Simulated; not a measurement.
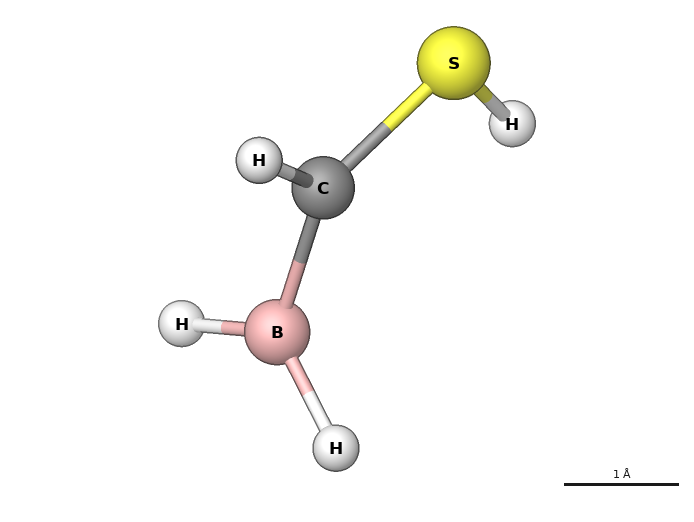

Rendered structure (ball-and-stick style).

State: charge +1, singlet. The geometry was computed by an optimisation with PBE0-D4/def2-TZVP. No frequency run is at hand to confirm it as a minimum.

What is the molecular formula?

CH4BS(+), 7 atoms: 1 carbon, 4 hydrogen, 1 boron and 1 sulfur.

How many sets of symmetry-equivalent atoms are there?

6: 1 B, 1 C, 1 S, 2 H, 1 H, 1 H.

Name some functional groups or characteristic bonds that it holds.

Among them: thiol, B–H bond.

Run time: the PBE0-D4/def2-TZVP relaxation behind this (7 atoms in its input) needed 19 s of wall time on 2 threads of Arm Neoverse V2. The host was shared with other jobs. The program was a development build.
